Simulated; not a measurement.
## Gap series from Cu(111) / 4.75 Å vacuum / Cu(111)

Aim: how fast does the conductance fall with the vacuum gap, starting from Cu(111) / 4.75 Å vacuum / Cu(111)?

Main program and level: unnamed code; plane-wave DFT, PBEsol, PAW files; density and current solved under bias between two reservoirs (Landauer), atoms on ideal sites.

### Step 1. Starting point

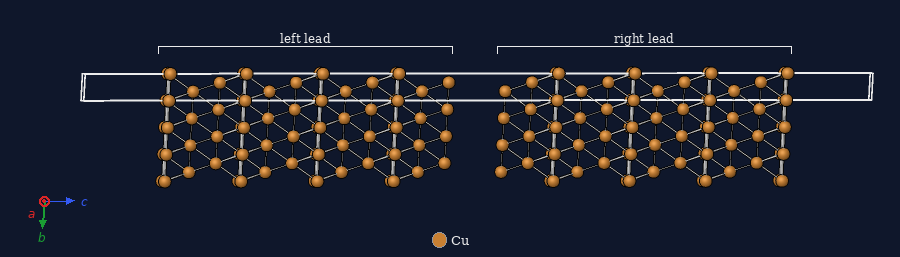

The starting structure, seen from the side, with the c axis across the page (copper orange). 1×4×1 cells are drawn. Some periodic images of atoms are drawn too.

The cell holds 24 atoms: 24 Cu. Cell: a = 2.556 Å, b = 2.556 Å, c = 64.666 Å, α = 90.0°, β = 90.0°, γ = 120.0°. It derives from Cu. Regions: left lead, 12 atoms (12 Cu); right lead, 12 atoms (12 Cu). Vacuum lies along c.

### Step 2. Gap of 4.75 Å

The density is solved on a 9×9 mesh with one point along the slab's normal, since vacuum closes the cell; the transmission takes a finer 20×20 mesh, because tunnelling weighs small parts of the zone. The current is taken at 300 K, and the energy step of 0.036 eV resolves that Fermi function; the density is filled with the wider smearing of 0.1 eV, which the coarser mesh needs. The outer part of each lead acts as a reservoir.

File input.yaml:

```yaml
crystal:
  lattice:
    - [2.5561627297, 0.0, 0.0]
    - [-1.2780813649, 2.2137018601, 0.0]
    - [0.0, 0.0, 64.6661588404]
  atoms:
    - { symbol: Cu, position: [0.0, 0.0, 0.1082482728] }
    - { symbol: Cu, position: [0.3333333333, 0.6666666667, 0.1405232395] }
    - { symbol: Cu, position: [0.6666666667, 0.3333333333, 0.1727982063] }
    - { symbol: Cu, position: [0.0, 0.0, 0.2050731731] }
    - { symbol: Cu, position: [0.3333333333, 0.6666666667, 0.2373481399] }
    - { symbol: Cu, position: [0.6666666667, 0.3333333333, 0.2696231067] }
    - { symbol: Cu, position: [0.0, 0.0, 0.3018980735] }
    - { symbol: Cu, position: [0.3333333333, 0.6666666667, 0.3341730403] }
    - { symbol: Cu, position: [0.6666666667, 0.3333333333, 0.3664480071] }
    - { symbol: Cu, position: [0.0, 0.0, 0.3987229739] }
    - { symbol: Cu, position: [0.3333333333, 0.6666666667, 0.4309979407] }
    - { symbol: Cu, position: [0.6666666667, 0.3333333333, 0.4632729075] }
    - { symbol: Cu, position: [0.3333333333, 0.6666666667, 0.5367270925] }
    - { symbol: Cu, position: [0.6666666667, 0.3333333333, 0.5690020593] }
    - { symbol: Cu, position: [0.0, 0.0, 0.6012770261] }
    - { symbol: Cu, position: [0.3333333333, 0.6666666667, 0.6335519929] }
    - { symbol: Cu, position: [0.6666666667, 0.3333333333, 0.6658269597] }
    - { symbol: Cu, position: [0.0, 0.0, 0.6981019265] }
    - { symbol: Cu, position: [0.3333333333, 0.6666666667, 0.7303768933] }
    - { symbol: Cu, position: [0.6666666667, 0.3333333333, 0.7626518601] }
    - { symbol: Cu, position: [0.0, 0.0, 0.7949268269] }
    - { symbol: Cu, position: [0.3333333333, 0.6666666667, 0.8272017937] }
    - { symbol: Cu, position: [0.6666666667, 0.3333333333, 0.8594767605] }
    - { symbol: Cu, position: [0.0, 0.0, 0.8917517272] }
kpoints:
  mp_grid: { grid: [9, 9, 1] }
hamiltonian:
  xc: pbesol
scf:
  occupations: { method: fermi_dirac, width: 0.1 }
  max_iter: 80
output:
  current_voltage:
    leads: [[5, 6], [17, 18]]
    bias: [0.6]
    kmesh: [20, 20]
    de: 0.036
    electrode_ends: [11, 12]
  write_potential: true
  write_density: true
  volumetric_format: npy
  elf: true
```

On the command line:

```console
$ dft run input.yaml --threads 4 --pin off --max-ram 15360MiB --backend cpu --events-out ev --progress --plain --runs-dir out
```

Numbers of over 12 decimals in the logs are rounded to 6 here.

The program printed:

```text
Engine: dft, x86_64-unknown-linux-gnu
Pseudopotentials: kind: paw
Pseudopotential: Cu, paw, valence charge 19, recommended cutoff 420 eV (normal), Cu.paw
Functional definition: PBEsol
  exchange = pbesol_x
  correlation = pbesol_c
Crystal: 24 atoms, lattice volume = 365.919 Å³
Basis set: ecut = 420 eV, 7315 PW (Γ)
Bands: 274, of which v1, the nominal top of the filled ones, is band 228 counted from 1 (227 counted from 0)
Symmetry: 12 space group operations
Space group: P-3m1 (ITA 164), of the structure as read, at distance tolerance 7.2e-5 Å
k-points: 12 of 81
Non-local potential: Cu, projectors of the file, l = 0: 3, l = 1: 2, l = 2: 3, l = 3: 1
PAW form: soft (Blöchl's): semilocal exchange-correlation on the pseudo side does not see the compensation charge
PAW frozen core: Cu, regenerated for the run's functional, and the local potential with it (the file was generated under x = pbe(κ = 0.804, μ = 0.219515), c = pbe(β = 0.066725))
PAW one-centre angular grid: Cu, 590 points (default); XC on 64 Gauss nodes
Initial density: superposition of atomic densities (neutral atoms: chi_scale 0, normalization atom), corrected by the library's trained network
Initial wavefunctions: pseudopotential atomic-orbital guess
Functional: x = pbesol(κ = 0.804, μ = 0.123457), c = pbesol(β = 0.046)
SCF iter   1: F=—  HF=-158128.404026 eV  |F-HF|=—  |Δ(HF+E_count)|=         —  Δρ=1.87e-2  dr2=1.60e0  ethr=1.77e-3  ⟨swp⟩=6.0  Hψ=11916  notcnv=0  defer=205
preconditioner: auto → LDOS  [metal: Δε(μ)=0.059 eV  Ē_g=9.723 eV  σ=0.100 eV  W_gap=0.15  n_scr=58 (ndim 8)  ℏωp=31.5 eV  f_vac=0.214  D(μ)=6.06/eV (n_scr^D=34)  β→1.0]
SCF iter   2: F=—  HF=-158129.910993 eV  |F-HF|=—  |Δ(HF+E_count)|=    1.51e0  Δρ=5.65e-2  dr2=6.30e0  ethr=3.51e-4  ⟨swp⟩=2.8  Hψ=6882  notcnv=0  defer=348  recentre
SCF iter   3: F=—  HF=-158128.251632 eV  |F-HF|=—  |Δ(HF+E_count)|=    1.66e0  Δρ=4.88e-3  dr2=7.94e-2  ethr=3.51e-4  ⟨swp⟩=2.8  Hψ=6649  notcnv=0  defer=350
SCF iter   4: F=—  HF=-158128.237331 eV  |F-HF|=—  |Δ(HF+E_count)|=   1.43e-2  Δρ=1.11e-3  dr2=4.87e-3  ethr=1.74e-5  ⟨swp⟩=2.2  Hψ=4986  notcnv=0  defer=350
SCF iter   5: F=—  HF=-158128.236905 eV  |F-HF|=—  |Δ(HF+E_count)|=   4.26e-4  Δρ=3.18e-4  dr2=5.47e-4  ethr=1.07e-6  ⟨swp⟩=2.2  Hψ=4645  notcnv=0  defer=350
SCF iter   6: F=—  HF=-158128.236950 eV  |F-HF|=—  |Δ(HF+E_count)|=   4.41e-5  Δρ=1.14e-4  dr2=1.09e-4  ethr=1.20e-7  ⟨swp⟩=2.3  Hψ=4506  notcnv=0  defer=350
SCF iter   7: F=—  HF=-158128.236947 eV  |F-HF|=—  |Δ(HF+E_count)|=   2.64e-6  Δρ=7.06e-5  dr2=2.90e-5  ethr=2.39e-8  ⟨swp⟩=2.1  Hψ=4318  notcnv=0  defer=350
SCF iter   8: F=—  HF=-158128.236828 eV  |F-HF|=—  |Δ(HF+E_count)|=   1.19e-4  Δρ=2.62e-5  dr2=3.47e-6  ethr=6.35e-9  ⟨swp⟩=2.2  Hψ=4696  notcnv=0  defer=350
SCF iter   9: F=—  HF=-158128.236829 eV  |F-HF|=—  |Δ(HF+E_count)|=   1.40e-6  Δρ=2.14e-5  dr2=1.68e-6  ethr=7.61e-10  ⟨swp⟩=2.2  Hψ=4680  notcnv=0  defer=350
SCF iter  10: F=—  HF=-158128.236830 eV  |F-HF|=—  |Δ(HF+E_count)|=   4.22e-7  Δρ=1.64e-5  dr2=9.93e-7  ethr=3.69e-10  ⟨swp⟩=2.1  Hψ=4461  notcnv=0  defer=350
SCF iter  11: F=-158128.236830 eV  HF=-158128.236830 eV  |F-HF|=1.25e-8  |Δ(HF+E_count)|=   1.34e-8  Δρ=4.05e-6  dr2=5.65e-8  ethr=2.19e-11  ⟨swp⟩=13.0  Hψ=19350  notcnv=0
SCF 1 converged in 11 iterations: F = -158128.236830 eV  dr2 = 5.65e-8
  greatest PAW one-centre occupation: 1.000 electrons in one spin orbital (limit 2), on the Cu atom at site 12 (counted from 0), in its partial waves of l = 0
bias +0 V, iteration  1: dr2 5.43e-2 eV, mean Fermi level 11.8056 eV
bias +0 V, iteration  2: dr2 9.43e-3 eV, mean Fermi level 11.8022 eV
bias +0 V, iteration  3: dr2 6.31e-4 eV, mean Fermi level 11.8069 eV
bias +0 V, iteration  4: dr2 1.75e-5 eV, mean Fermi level 11.8067 eV
bias +0 V, iteration  5: dr2 3.26e-5 eV, mean Fermi level 11.8076 eV
bias +0 V, iteration  6: dr2 1.22e-6 eV, mean Fermi level 11.8077 eV
bias +0 V, iteration  7: dr2 3.16e-7 eV, mean Fermi level 11.8079 eV
bias +0 V, iteration  8: dr2 5.63e-8 eV, mean Fermi level 11.8079 eV
bias +0.6 V, iteration  1: dr2 9.36e1 eV, mean Fermi level 11.7923 eV
bias +0.6 V, iteration  2: dr2 1.92e1 eV, mean Fermi level 11.7851 eV
bias +0.6 V, iteration  3: dr2 1.22e0 eV, mean Fermi level 11.8117 eV
bias +0.6 V, iteration  4: dr2 8.79e-2 eV, mean Fermi level 11.7994 eV
bias +0.6 V, iteration  5: dr2 8.77e-3 eV, mean Fermi level 11.7987 eV
bias +0.6 V, iteration  6: dr2 1.00e-3 eV, mean Fermi level 11.7987 eV
bias +0.6 V, iteration  7: dr2 6.05e-5 eV, mean Fermi level 11.7991 eV
bias +0.6 V, iteration  8: dr2 9.53e-6 eV, mean Fermi level 11.7993 eV
bias +0.6 V, iteration  9: dr2 6.00e-6 eV, mean Fermi level 11.7991 eV
bias +0.6 V, iteration 10: dr2 1.62e-6 eV, mean Fermi level 11.7992 eV
bias +0.6 V, iteration 11: dr2 2.41e-7 eV, mean Fermi level 11.7993 eV
bias +0.6 V, iteration 12: dr2 5.27e-8 eV, mean Fermi level 11.7993 eV
transmission: 130 of 1276 steps passed
transmission: 261 of 1276 steps passed
[...]
transmission: 1276 of 1276 steps passed
WARN: The output density's exchange-correlation potential varies sharply where the density is thin. Do not read a vacuum level from v_tot or v_xc, or from such a field of the output density. On a cell that repeats whose density bears no net charge and no dipole along the vacuum's axis use v_es (v_loc + v_h of the components); under efield.dipole_correction with no amplitude use v_es + v_field, which holds any externa [...]
SCF converged after 11 iterations
Free energy (F): -158128.236830 eV
Harris-Foulkes:  -158128.236830 eV  (|F-HF|=1.25e-8)
Internal energy: -158128.035522 eV  (E = F + TS)
E sigma→0 (E₀):  -158128.136176 eV
Entropy (-TS):   -0.201308 eV (-8.388 meV/atom)
Fermi energy:    11.803477 eV
--- Per-component energies (eV) ---
  E_band       = -10838.266226
  E_kinetic    = 7198.592407
  E_local      = -1110958.204707  (includes V_loc(G=0)·N_el)
  E_nonlocal   = 9408.134752
  E_hartree    = 548540.228763
  E_xc         = -2129.983686
  E_vxc        = -2760.439658  (∫ρ·V_xc dr)
  E_paw        = -39042.867530  (= ΣΔE_a)
  E_vpaw       = -10806.608960  (= ΣTr[D̂ρ^β])
  E_aug_tail   = 0.006280  (compensation charges beyond the density's cutoff)
  E_ewald      = 428851.109346
  E_core_change = 4.948853  (= ΣΔE_core)
  E_smearing   = -0.201308  (= −TS)
  E_closure    = 0.000000  (closes the sum)
  Σ components = -158128.236830   (vs F -158128.236830, Δ=0.00e0)
--- Band table (eV; the first three rows and the last of 12) ---
  k-point 0: bands = [... 224 lower, 10.1295, 10.1295, 10.1295, 10.1295, 10.1448, 10.2184, 10.2202, 10.2202, ... 42 higher]
  k-point 1: bands = [... 224 lower, 10.1312, 10.1387, 10.1387, 10.1614, 10.2228, 10.2228, 10.2362, 10.2363, ... 42 higher]
  k-point 2: bands = [... 224 lower, 10.2297, 10.2298, 10.2431, 10.2433, 10.3053, 10.3313, 10.6897, 10.7229, ... 42 higher]
  k-point 11: bands = [... 224 lower, 15.0956, 15.0960, 15.0978, 15.0978, 15.2070, 15.2070, 15.2174, 15.2178, ... 42 higher]
--- Current–voltage curve ---
  leads      : [5, 6] from 7.00 to 29.96 and [17, 18] from 34.71 to 57.67 Å, reservoirs outside 21.61 and 43.06
  electrodes : end at 29.96 and 34.71 Å
  density    : 280 bands, filled at a thermal energy of 1.000e-1 eV; current at 300 K
  bias (V)   current (A)   every other point   every other energy   edges, levels   drop (V)   electrons moved   misfit (meV)   iterations
        +0      0.0000e0            0.0000e0             0.0000e0        0.0000e0     +0.000            0.00e0           43.5   8
      +0.6     1.8015e-6           1.5197e-6            1.8014e-6      3.1236e-13     +0.560           5.26e-3           46.1   12
  At 0 V the conductance is 3.5027e-6 S, 6.1901e13 S/m².
```

Elapsed: 2.8 min, on 4 threads of Intel Xeon Platinum 8375C at 2.90GHz (Ice Lake), shared host; peak memory 3.8 GiB; 10 min of CPU time.

The column dr2 measures how far the density is from self-consistency, as an energy; F and HF (Harris–Foulkes) agree once it is small.

Numbers from this step:

```
free energy                               : -158128.2368 eV
energy at zero smearing                   : -158128.1362 eV
Fermi energy                              : 11.80 eV
conductance at 0 V                        : 6.19e13 S/m²
conductance at 0 V per cell               : 0.04521 G₀
current at 0.6 V                          : 1.80e-6 A
voltage drop at 0.6 V                     : 0.5595 V
cell area                                 : 5.659 Å²
I/V at the lowest positive bias, per cell : 0.03875 G₀
```

Cell area 5.659 Å². Current through one cell, I against bias:

```
bias (V)  current through one cell, I (μA)
   0.000                                 0
   0.600                              1.80
```

Curves for up to five of the biases; the window between the two Fermi levels is ±V/2. The transmission per spin, zone mean by energy, zero at the mean Fermi level; read off at these points:

```
energy (eV)     0 V   0.6 V
     -0.576       -  0.0313
     -0.504       -  0.0324
     -0.432       -  0.0313
     -0.360       -  0.0329
     -0.288  0.0431  0.0339
     -0.252  0.0441  0.0320
     -0.216  0.0443  0.0329
     -0.180  0.0417  0.0339
     -0.108  0.0444  0.0360
     -0.036  0.0466  0.0382
      0.000  0.0460  0.0394
      0.036  0.0432  0.0406
      0.108  0.0463  0.0430
      0.180  0.0497  0.0450
      0.252  0.0536  0.0415
      0.288  0.0557  0.0386
      0.360       -  0.0411
      0.432       -  0.0436
      0.504       -  0.0458
      0.576       -  0.0430
```

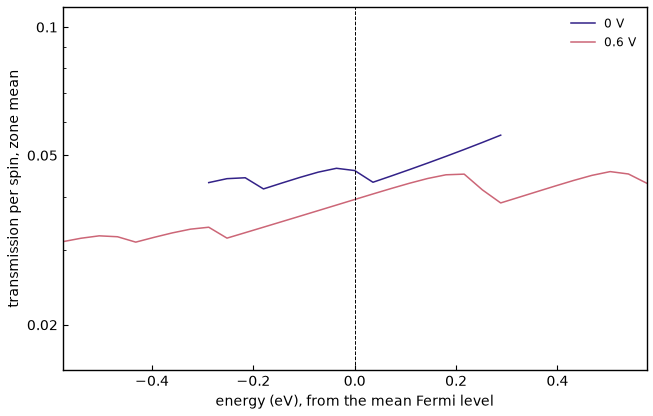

Transmission per spin, zone mean against energy.

Open channels of the leads at 0 V, zone mean against energy, zero at the Fermi level:

| energy (eV) | channels left | channels right |
| --- | --- | --- |
| -0.288 | 0.802 | 0.802 |
| -0.252 | 0.802 | 0.802 |
| -0.216 | 0.802 | 0.802 |
| -0.180 | 0.802 | 0.802 |
| -0.144 | 0.802 | 0.802 |
| -0.108 | 0.802 | 0.802 |
| -0.072 | 0.802 | 0.802 |
| -0.036 | 0.802 | 0.802 |
| 0.000 | 0.802 | 0.802 |
| 0.036 | 0.787 | 0.787 |
| 0.072 | 0.787 | 0.787 |
| 0.108 | 0.787 | 0.787 |
| 0.144 | 0.787 | 0.787 |
| 0.180 | 0.787 | 0.787 |
| 0.216 | 0.787 | 0.787 |
| 0.252 | 0.787 | 0.787 |
| 0.288 | 0.787 | 0.787 |

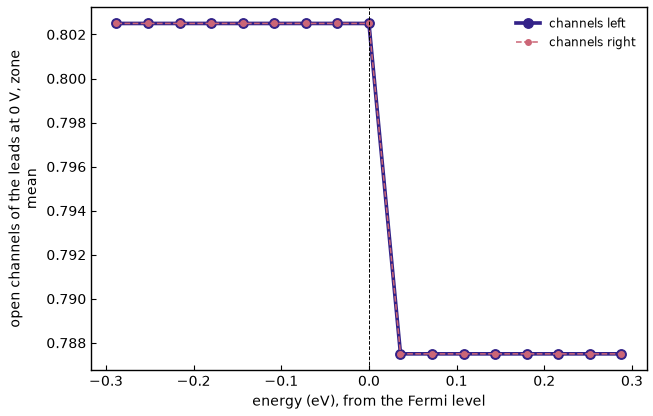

Open channels of the leads at 0 V, zone mean, plotted against energy.

Table of Hartree potential energy less that at 0 V, planar mean, 0.6 V by z:

| z (Å) | Hartree potential energy less that at 0 V, planar mean, 0.6 V (eV) |
| --- | --- |
| 0 | -0.0116 |
| 5 | 0.258 |
| 10 | 0.288 |
| 15 | 0.282 |
| 20 | 0.276 |
| 25 | 0.277 |
| 30 | 0.274 |
| 35 | -0.251 |
| 40 | -0.266 |
| 45 | -0.287 |
| 50 | -0.299 |
| 55 | -0.304 |
| 60 | -0.262 |

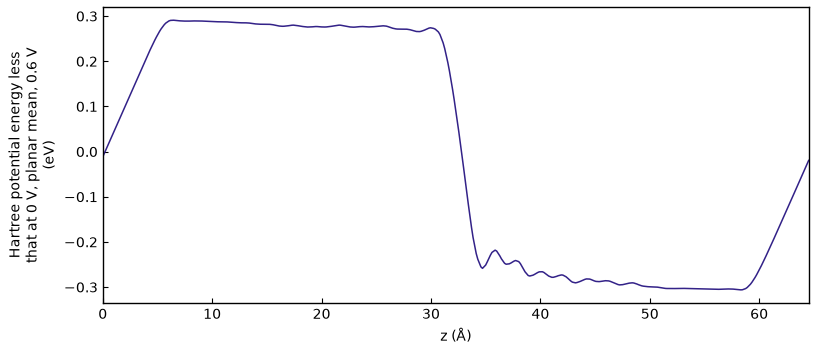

Hartree potential energy less that at 0 V, planar mean, 0.6 V, plotted against z.

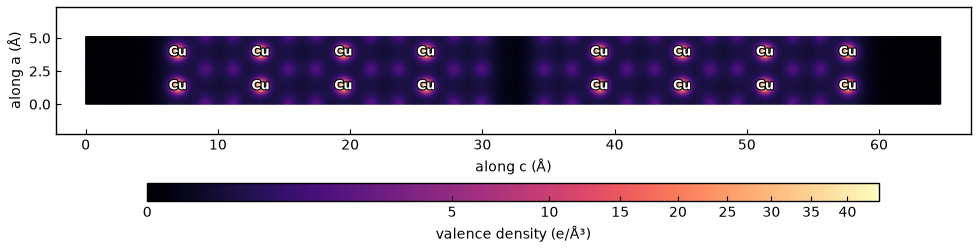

Valence density in the ca plane at fractional y = 0.000, with atoms of Cu within 0.2 Å of it. It is the smooth field of the valence electrons, not physical close to the nuclei. The map starts off the cell's origin, so that atoms lie inside it. The colour scale is stretched toward low values.

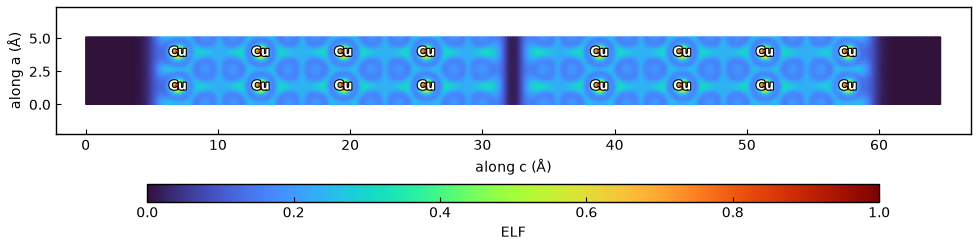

ELF in the ca plane at fractional y = 0.000, with atoms of Cu within 0.2 Å of it. It is the smooth field of the valence electrons, not physical close to the nuclei. The map starts off the cell's origin, so that atoms lie inside it.

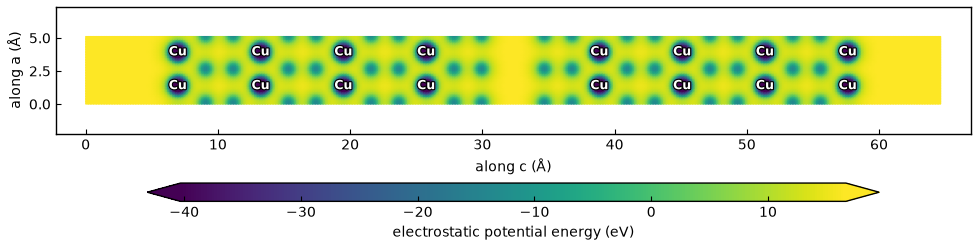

Electrostatic potential energy in the ca plane at fractional y = 0.000, with atoms of Cu within 0.2 Å of it. With pseudopotentials it is smooth inside the atoms' cores, unlike the true potential. The map starts off the cell's origin, so that atoms lie inside it.

I/V at 0.6 V is 0.03875 G0 per cell.

By hand: at 0.6 V the transmission averages 0.0387 per spin between −V/2 and V/2, so I ≈ G0 T V = 7.748×10⁻⁵ S × 0.0387 × 0.6 V = 1.8e-6 A, against 1.8e-6 A from the program's sum.

### Step 3. Gap of 6.5 Å, plane to plane

The electrodes are moved to 6.5 Å; the physical settings stay.

The cell differs from the one that the last finished run ended in (c 64.666 → 66.416 Å).

File input.yaml:

```yaml
crystal:
  lattice:
    - [2.5561627297, 0.0, 0.0]
    - [-1.2780813649, 2.2137018601, 0.0]
    - [0.0, 0.0, 66.4161588404]
  atoms:
    - { symbol: Cu, position: [0.0, 0.0, 0.105396038] }
    - { symbol: Cu, position: [0.3333333333, 0.6666666667, 0.1368205914] }
    - { symbol: Cu, position: [0.6666666667, 0.3333333333, 0.1682451448] }
    - { symbol: Cu, position: [0.0, 0.0, 0.1996696981] }
    - { symbol: Cu, position: [0.3333333333, 0.6666666667, 0.2310942515] }
    - { symbol: Cu, position: [0.6666666667, 0.3333333333, 0.2625188049] }
    - { symbol: Cu, position: [0.0, 0.0, 0.2939433583] }
    - { symbol: Cu, position: [0.3333333333, 0.6666666667, 0.3253679117] }
    - { symbol: Cu, position: [0.6666666667, 0.3333333333, 0.3567924651] }
    - { symbol: Cu, position: [0.0, 0.0, 0.3882170185] }
    - { symbol: Cu, position: [0.3333333333, 0.6666666667, 0.4196415718] }
    - { symbol: Cu, position: [0.6666666667, 0.3333333333, 0.4510661252] }
    - { symbol: Cu, position: [0.3333333333, 0.6666666667, 0.5489338748] }
    - { symbol: Cu, position: [0.6666666667, 0.3333333333, 0.5803584282] }
    - { symbol: Cu, position: [0.0, 0.0, 0.6117829815] }
    - { symbol: Cu, position: [0.3333333333, 0.6666666667, 0.6432075349] }
    - { symbol: Cu, position: [0.6666666667, 0.3333333333, 0.6746320883] }
    - { symbol: Cu, position: [0.0, 0.0, 0.7060566417] }
    - { symbol: Cu, position: [0.3333333333, 0.6666666667, 0.7374811951] }
    - { symbol: Cu, position: [0.6666666667, 0.3333333333, 0.7689057485] }
    - { symbol: Cu, position: [0.0, 0.0, 0.8003303019] }
    - { symbol: Cu, position: [0.3333333333, 0.6666666667, 0.8317548552] }
    - { symbol: Cu, position: [0.6666666667, 0.3333333333, 0.8631794086] }
    - { symbol: Cu, position: [0.0, 0.0, 0.894603962] }
kpoints:
  mp_grid: { grid: [9, 9, 1] }
hamiltonian:
  xc: pbesol
scf:
  occupations: { method: fermi_dirac, width: 0.1 }
  max_iter: 80
output:
  current_voltage:
    leads: [[5, 6], [17, 18]]
    bias: [0.6]
    kmesh: [20, 20]
    de: 0.036
    electrode_ends: [11, 12]
  write_potential: true
  write_density: true
  volumetric_format: npy
```

The program printed:

```text
[...]
Crystal: 24 atoms, lattice volume = 375.821 Å³
Basis set: ecut = 420 eV, 7487 PW (Γ)
Bands: 274, of which v1, the nominal top of the filled ones, is band 228 counted from 1 (227 counted from 0)
Symmetry: 12 space group operations
[...]
k-points: 12 of 81
[...]
k-point 2: bands = [... 224 lower, 9.7965, 9.7965, 9.8039, 9.8039, 9.8829, 9.8857, 10.2708, 10.2746, ... 42 higher]
  k-point 11: bands = [... 224 lower, 14.6636, 14.6636, 14.6637, 14.6637, 14.7752, 14.7752, 14.7867, 14.7868, ... 42 higher]
--- Current–voltage curve ---
[...]
electrodes : end at 29.96 and 36.46 Å
  density    : 280 bands, filled at a thermal energy of 1.000e-1 eV; current at 300 K
[...]
At 0 V the conductance is 7.8746e-8 S, 1.3916e12 S/m².
[key lines of the parts left out:]
SCF converged after 11 iterations
Free energy (F): -158128.209108 eV
Fermi energy:    11.374255 eV
```

It took 2.8 min on 4 threads; peak memory 3.4 GiB.

Numbers from this step:

- free energy: -158128.2091 eV
- energy at zero smearing: -158128.1102 eV
- Fermi energy: 11.37 eV
- conductance at 0 V: 1.39e12 S/m²
- conductance at 0 V per cell: 0.001016 G₀
- current at 0.6 V: 4.20e-8 A
- voltage drop at 0.6 V: 0.5950 V
- I/V at the lowest positive bias, per cell: 9.04e-4 G₀

Cell area 5.659 Å². Table of current through one cell, I by bias:

```
bias (V)  current through one cell, I (nA)
   0.000                                 0
   0.600                              42.0
```

I/V at 0.6 V is 9.04e-4 G0 per cell, against 0.03875 at 4.75 Å.

(Continued in part 2 of 2.)

[Logs are printed without paths, hosts, clocks, repeated set-up lines and the standing remarks that a program may print on its own settings, such as how far it seeks lower states.]

[Hosts, paths, dates, database ids (printed as entryN), source tags and the programs' standing remarks are cut or masked in the printed files.]
